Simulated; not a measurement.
# SnSeS (1T monolayer (Janus)): band gap by G0W0 on PBE, part 2 of 2

Aim: the quasiparticle gap of SnSeS (1T monolayer (Janus)), starting from PBE.

PBE, then G0W0 on it, plane waves, PAW. Known limits of the many-body steps: not at the basis limit; coarse mesh for a sheet; no spin-orbit coupling.

So far. Step 3 (The PBE band structure): The gap is indirect, with the least direct gap 0.39 eV higher.

### 4. G0W0 on the 6×6×1 mesh

Now the one-shot GW correction: screening in the RPA, then the self-energy of the levels asked for. This step takes PAW set soft_1 files.

This step: G0W0 on PBE, plane waves, PAW; PAW set soft_1.

The input, input.yaml:

```yaml
crystal:
  lattice:
    - [3.7883324457, 0.0, 0.0]
    - [-1.8941662229, 3.280792136, 0.0]
    - [0.0, 0.0, 29.3]
  atoms:
    - { symbol: Sn, position: [0.0, 0.0, 0.5026720531] }
    - { symbol: S, position: [0.3333333333, 0.6666666667, 0.5523797942] }
    - { symbol: Se, position: [0.6666666667, 0.3333333333, 0.4476202058] }
  periodic: [true, true, false]
kpoints:
  mp_grid: { grid: [6, 6, 1] }
hamiltonian:
  xc: pbe
  pseudopotentials: { kind: paw, paw: { folder: soft_1 } }
scf:
  occupations: { method: fixed }
  convergence: { dr2_threshold: 1.0e-10 }
gw:
  n_empty_bands: 706
  ecut_chi: 90.0
  qp_bands: [v2, c2]
  qp_kpoints: band_edges
  screening: { model: contour_deformation }
```

Run with:

```
> dft run input.yaml --threads 8 --pin off --max-ram 17510MiB --backend cpu --events-out ev --progress --plain --runs-dir out
```

Numbers of over 12 decimals in the logs are rounded to 6 here.

Output:

```text
[...]
Crystal: 3 atoms, lattice volume = 364.162 Å³
Basis set: ecut = 420 eV, 7093 PW (Γ)
Bands: 22, of which v1, the nominal top of the filled ones, is band 18 counted from 1 (17 counted from 0)
Symmetry: 6 space group operations
[...]
k-points: 7 of 36 (time reversal used)
[...]
SCF iter   1: F=—  HF=-12396.886376 eV  |F-HF|=—  |Δ(HF+E_count)|=         —  Δρ=1.59e-2  dr2=1.52e0  ethr=3.10e-3  ⟨swp⟩=8.1  Hψ=810  notcnv=0  defer=13
[...]
SCF iter  12: F=-12396.470070 eV  HF=-12396.470070 eV  |F-HF|=1.27e-11  |Δ(HF+E_count)|=  2.00e-10  Δρ=7.91e-8  dr2=1.49e-11  ethr=1.00e-12  ⟨swp⟩=16.0  Hψ=967  notcnv=0
SCF 1 converged in 12 iterations: F = -12396.470070 eV  dr2 = 1.49e-11
[...]
G₀W₀ screening: q 1/7
[... further progress lines ...]
SCF converged after 12 iterations
Free energy (F): -12396.470070 eV
[...]
Internal energy: -12396.470070 eV  (E = F + TS)
E sigma→0 (E₀):  -12396.470070 eV
Fermi energy:    -6.252219 eV
[...]
--- Band table (eV; the first three rows and the last of 7) ---
  k-point 0: bands = [... 14 lower, -7.1455, -7.1455, -6.2522, -6.2522, -4.5986, -2.9801, -1.4557, -1.4557]
  k-point 1: bands = [... 14 lower, -7.6410, -7.4673, -7.1671, -6.3100, -3.9809, -2.2159, -1.1829, -0.9097]
  k-point 2: bands = [... 14 lower, -8.4406, -8.3476, -6.9788, -6.5290, -4.7785, -1.9087, -0.5742, -0.3193]
  k-point 6: bands = [... 14 lower, -9.7747, -9.4852, -7.1599, -7.0215, -4.2242, -0.7616, -0.6464, 0.4701]
--- G₀W₀: contour deformation, 7 samples at zero and on the imaginary axis and 3 off it, 36 q-points, 706 empty bands' worth ---
  eigenvalues of the whole cell's RPA ε∞ on this k-mesh (on a slab, of 1 + 4πα/V) = 1.1643, 2.9207, 2.9207; static W/v taken at q = 0 is 0.543168
  gw.qp_kpoints: band_edges: 6 of 7 stored k-points solved, in 1 pass; an edge of the gap read off the rows below is read off those points alone
    valence top: of the k-points left out ik 5 came nearest to being solved in a further pass, in band 18 (counted from 1, as in the quasiparticle table): it holds the edge there only if its correction is more favourable than any solved in that band by at least 0.541 eV; those differ by 0.069 eV
    conduction bottom: of the k-points left out ik 5 came nearest to being solved in a further pass, in band 19 (counted from 1, as in the quasiparticle table): it holds the edge there only if its correction is more favourable than any solved in that band by at least 0.847 eV; those differ by 0.106 eV
    ik  band        ε_KS         Σx   Σc(E_QP)       V_xc       Z   E_QP_lin       E_QP  E_QP is
     0    17     -6.2522   -17.5309     1.4599   -15.4594  0.7188    -6.8790    -6.8639  root
     0    18     -6.2522   -17.5309     1.4599   -15.4594  0.7188    -6.8790    -6.8639  root
     0    19     -4.5986   -11.1597    -2.9125   -14.5870  0.7544    -4.0775    -4.0837  root
     0    20     -2.9801    -8.1180    -3.6915   -12.2861  0.7664    -2.4970    -2.5036  root
     1    17     -7.1671   -16.9280     2.2119   -14.0124  0.6967    -7.8990    -7.8708  root
     1    18     -6.3100   -17.5848     1.5161   -15.4686  0.7157    -6.9244    -6.9101  root
     1    19     -3.9809   -11.7779    -3.1913   -15.5506  0.7324    -3.3871    -3.3995  root
     1    20     -2.2159    -7.8040    -3.7642   -12.0489  0.7653    -1.7314    -1.7352  root
     2    17     -6.9788   -17.3089     2.1319   -14.4875  0.7000    -7.6941    -7.6683  root
     2    18     -6.5290   -17.5667     1.6425   -15.3160  0.7102    -7.1533    -7.1373  root
     2    19     -4.7785   -10.7256    -3.0360   -14.2849  0.7426    -4.2471    -4.2553  root
     2    20     -1.9087    -7.8112    -3.8193   -12.1269  0.7556    -1.4098    -1.4123  root
     3    17     -6.9622   -17.3150     2.0760   -14.5571  0.6994    -7.6680    -7.6442  root
     3    18     -6.6448   -17.5596     1.7060   -15.2426  0.7070    -7.2746    -7.2558  root
     3    19     -5.2797   -10.6292    -2.8365   -13.9557  0.7454    -4.7834    -4.7897  root
     3    20     -1.9960    -7.6281    -3.8199   -11.9321  0.7701    -1.5032    -1.5120  root
     4    17     -7.2059   -16.8142     1.8811   -14.3018  0.6940    -7.8590    -7.8372  root
     4    18     -6.7424   -17.2797     1.9205   -14.6917  0.7065    -7.4311    -7.4100  root
     4    19     -3.9891   -11.7925    -3.2601   -15.6482  0.7258    -3.3787    -3.3934  root
     4    20     -1.3381    -7.8925    -4.0804   -12.5146  0.7583    -0.7833    -0.7965  root
     6    17     -7.1599   -17.2952     2.2125   -14.4306  0.6855    -7.8324    -7.8119  root
     6    18     -7.0215   -17.1464     1.9543   -14.5229  0.7016    -7.7172    -7.6906  root
     6    19     -4.2242   -11.1704    -3.2200   -14.9754  0.7279    -3.6267    -3.6392  root
     6    20     -0.7616    -7.8341    -4.0655   -12.4252  0.7449    -0.2213    -0.2359  root
```

It took 9.2 min on 8 threads of Arm Neoverse V1, shared host; peak memory 14 GiB; 71 min of CPU time.

This step gave:

| Quantity | Value |
| --- | --- |
| bands summed | 724 |
| plane waves in the screening matrix | 651 |
| q-points in the mesh | 36 |
| G0W0 gap on the mesh | 2.074 eV |
| k of the valence top | 0, 0, 0 |
| k of the conduction bottom | 0, -0.5, 0 |
| starting gap on the mesh | 0.9725 eV |
| Z at the valence top | 0.7188 |
| Z at the conduction bottom | 0.7454 |
| least direct G0W0 gap on the computed points | 2.466 eV |

The gap on the mesh goes from 0.97 eV to 2.07 eV, a correction of +1.10 eV. Between the two edge states, bare exchange in place of the xc potential would open the gap by 5.40 eV, and correlation takes back 4.30 eV.

Limits: finite bands, cutoff and mesh; coarse mesh for a sheet; no spin-orbit coupling. v1 is the top filled band, c1 the lowest empty one. The levels before and after the correction (eV, zero at the valence-band top of each column):

```tsv
	conduction bottom	valence top
Kohn-Sham	0.97	0.00
G0W0	2.07	0.00
```

```tsv
	level	occupation	energy (eV)
Kohn-Sham	Γ v2-v1	2	0.000
Kohn-Sham	Γ c1	0	1.654
Kohn-Sham	Γ c2	0	3.272
Kohn-Sham	(0 -0.5 0) v2	2	-0.710
Kohn-Sham	(0 -0.5 0) v1	2	-0.393
Kohn-Sham	(0 -0.5 0) c1	0	0.973
Kohn-Sham	(0 -0.5 0) c2	0	4.256
G0W0	Γ v2-v1	2	0.000
G0W0	Γ c1	0	2.780
G0W0	Γ c2	0	4.360
G0W0	(0 -0.5 0) v2	2	-0.780
G0W0	(0 -0.5 0) v1	2	-0.392
G0W0	(0 -0.5 0) c1	0	2.074
G0W0	(0 -0.5 0) c2	0	5.352
```

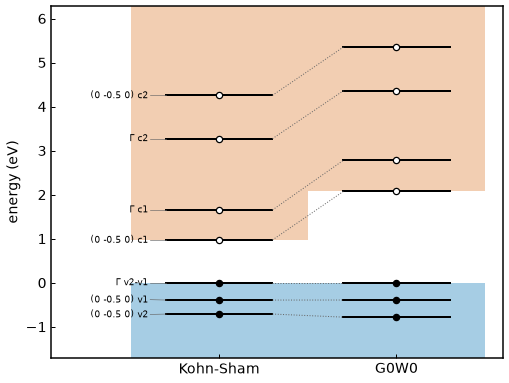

Levels before and after the correction. Shaded: valence and conduction bands. Filled marks are occupied levels, open marks empty ones.

The parts of the quasiparticle energy at the two band edges (eV; QP = start + Σx + Σc − Vxc):

```tsv
run	edge	start	Σx	Σc	Vxc	Z	QP
G0W0	valence top	-6.25	-17.53	1.46	-15.46	0.72	-6.86
G0W0	conduction bottom	-5.28	-10.63	-2.84	-13.96	0.75	-4.79
```

### 5. What spin-orbit coupling does to the gap

The many-body steps leave out spin-orbit coupling, so its effect is taken from a two-component run, with twice the bands.

This step: DFT, PBE with spin-orbit coupling, plane waves, PAW; PAW set soft_1.

The input, input.yaml:

```yaml
crystal:
  lattice:
    - [3.7883324457, 0.0, 0.0]
    - [-1.8941662229, 3.280792136, 0.0]
    - [0.0, 0.0, 29.3]
  atoms:
    - { symbol: Sn, position: [0.0, 0.0, 0.5026720531] }
    - { symbol: S, position: [0.3333333333, 0.6666666667, 0.5523797942] }
    - { symbol: Se, position: [0.6666666667, 0.3333333333, 0.4476202058] }
  periodic: [true, true, false]
kpoints:
  mp_grid: { grid: [9, 9, 1] }
  band_path:
    path:
      - [0, 0, 0]
      - [0.5, 0, 0]
      - [0.3333333333333, 0.3333333333333, 0]
      - [0, 0, 0]
    npoints: 10
hamiltonian:
  xc: pbe
  pseudopotentials: { kind: paw_fr, paw: { folder: soft_1 } }
scf:
  occupations: { method: fermi_dirac, width: 0.02 }
  n_extra_bands: 10
magnetization:
  noncollinear: true
  spin_orbit: true
output:
  eigenvalues: true
  forces: true
  stress: true
  write_density: true
  write_potential: true
  elf: true
  volumetric_format: npy
```

Output:

```text
[...]
non-collinear run that drives no moment, with spin-orbit: no starting moment large enough to seed its density (crystal.atoms[].spin), no starting occupations that ask for one, no magnetisation constraint and no magnetic field, so the semilocal B_xc is pinned to zero
Crystal: 3 atoms, lattice volume = 364.162 Å³
Basis set: ecut = 420 eV, 7093 PW (Γ), exchange–correlation on 54×54×400 points (8 copies of the dense FFT grid, shifted against one another)
Bands: 46, of which v1, the nominal top of the filled ones, is band 36 counted from 1 (35 counted from 0)
Symmetry: 6 space group operations + 6 with time reversal
[...]
k-points: 12 of 81 (time reversal used)
Projection manifold: j_resolved (fully-relativistic pseudo-atomic orbitals)
[...]
SCF iter   1: F=—  HF=-12399.194798 eV  |F-HF|=—  |Δ(HF+E_count)|=         —  Δρ=1.59e-2  dr2=1.53e0  dr2_m=0.00e0 (ungated)  ethr=3.10e-3  |M|=0.00e0 ∫|m|=0.00e0 μB  |m|>n=0.0e0 m-floor=0.0e0 τ_xc=0.0e0  β_m=0.30  ⟨swp⟩=17.1  Hψ=4248  notcnv=0  defer=3
[...]
SCF iter   9: F=-12398.786932 eV  HF=-12398.786932 eV  |F-HF|=2.05e-8  |Δ(HF+E_count)|=   5.37e-7  Δρ=4.29e-6  dr2=3.96e-8  dr2_m=0.00e0 (ungated)  ethr=2.78e-10  |M|=0.00e0 ∫|m|=0.00e0 μB  |m|>n=0.0e0 m-floor=0.0e0 τ_xc=0.0e0  ⟨swp⟩=30.8  Hψ=6155  notcnv=0
SCF 1 converged in 9 iterations: F = -12398.786932 eV  dr2 = 3.96e-8
[...]
WARN: The input density's exchange-correlation potential varies sharply where the density is thin. Do not read a vacuum level from v_tot or v_xc, or from such a field of the output density. On a cell that repeats whose density bears no net charge and no dipole along the vacuum's axis use v_es (v_loc + v_h of the components); under efield.dipole_correction with no amplitude use v_es + v_field, which holds any external [...]
SCF converged after 9 iterations
Magnetization: |M| = 0.0000 μB,  M = (+0.0000, +0.0000, +0.0000) μB
Absolute magnetization: 0.0000 μB (∫|m|)
  site 0: m = (+0.0000, +0.0000, +0.0000) μB, |m| = 0.0000 μB  (R = 1.08 Å)
  site 1: m = (+0.0000, +0.0000, +0.0000) μB, |m| = 0.0000 μB  (R = 1.08 Å)
  site 2: m = (+0.0000, +0.0000, +0.0000) μB, |m| = 0.0000 μB  (R = 1.12 Å)
Free energy (F): -12398.786932 eV
[...]
Internal energy: -12398.786932 eV  (E = F + TS)
E sigma→0 (E₀):  -12398.786932 eV
Fermi energy:    -5.685253 eV
[...]
--- Forces (eV/Å), atoms counted from 1 ---
  atom   1  Sn    -0.00000000    -0.00000000     0.01259525
  atom   2  S      0.00000000     0.00000000     0.00008465
  atom   3  Se    -0.00000000    -0.00000000    -0.01272396
  max |Σ_I F_I| component: 4.41e-5 eV/Å
--- 2D stress c σ (N/m, compression-positive) ---
       -0.047893       0.000000       0.000000
        0.000000      -0.047893       0.000000
        0.000000       0.000000       0.000000
  P = ½ c Tr σ = -0.0479 N/m
--- Band table (eV; the first three rows and the last of 12) ---
  k-point 0: bands = [... 32 lower, -6.3876, -6.3876, -6.1181, -6.1181, -4.5901, -4.5901, -3.0246, -3.0246, ... 6 higher]
  k-point 1: bands = [... 32 lower, -6.9501, -6.8954, -6.2600, -6.2497, -4.1391, -4.0797, -2.4691, -2.4109, ... 6 higher]
  k-point 2: bands = [... 32 lower, -7.1121, -7.0990, -6.3740, -6.3685, -4.1634, -4.1166, -2.1345, -2.0679, ... 6 higher]
  k-point 11: bands = [... 32 lower, -7.2274, -7.1203, -7.0248, -7.0053, -4.2593, -4.1864, -0.8823, -0.7642, ... 6 higher]
  ° read free of the cell's end (the report's vacuum.weakly_bound_levels)
```

Elapsed: 27 s, on 8 threads; peak memory 2.4 GiB; 3.4 min of CPU time.

This step gave:

```yaml
filled_bands: 36
gap: 0.8445 eV
valence_top_at: Γ
conduction_bottom_at: M
least_direct_gap: 1.357 eV
cell_height: 29.30 Å
thickness_between_outer_atoms: 3.069 Å
ionisation_potential_top_face: 6.290 eV
electron_affinity_top_face: 5.446 eV
```

The gap stands −0.13 eV against PBE.

With spin-orbit coupling the PBE gap goes from 0.973 eV to 0.844 eV, a change of −0.128 eV, read at the same corners and edge points and on the mesh. Added to the G0W0 gap, 2.074 eV, it gives 1.946 eV.

### 6. Outcome

```
PBE gap                    : 0.97 eV, indirect
G0W0 gap on the mesh       : 2.07 eV, from k = Γ to k = (0.000, -0.500, 0.000)
with the spin-orbit change : 1.95 eV
GW settings                : 6×6×1 mesh, 706 empty bands, screening to 90 eV, PAW set soft_1 files
known limits               : not at the basis limit; coarse mesh for a sheet
```

In words: The correction moves the gap on the mesh from 0.97 eV to 2.07 eV (+1.10 eV): the valence edge shifts by −0.61 eV and the conduction edge by +0.49 eV on the run's own scale; in a sheet such absolute shifts are far from their band limit. Z is 0.72 and 0.75 at the edges, as usual for well-defined quasiparticles. The GW step took 9.2 min, about 186 times the 3 s of the PBE step. The run is at finite bands, cutoff and mesh; with a second rung (346 bands and 54 eV gave 2.03 eV, 724 bands and 90 eV 2.07 eV), a line in one over the bands estimates the limit at 2.11 eV on this mesh. The mesh in the plane is coarse for a sheet; gap and any exciton binding can still move on denser ones.

[Paths, hosts, dates, memory and timing lines, banners, echoed tables and standing remarks are left out of the program output.]

[Logs are printed without paths, hosts, clocks, repeated set-up lines and the standing remarks that a program may print on its own settings, such as how far it seeks lower states.]

[Runs of the session that timed out or met a known fault of the program may be left out.]

[Cells called generated may have been cut or substituted from an entry of the Crystallography Open Database or the Materials Project.]

[Hosts, paths, dates, database ids (printed as entryN), source tags and the programs' standing remarks are cut or masked in the printed files.]
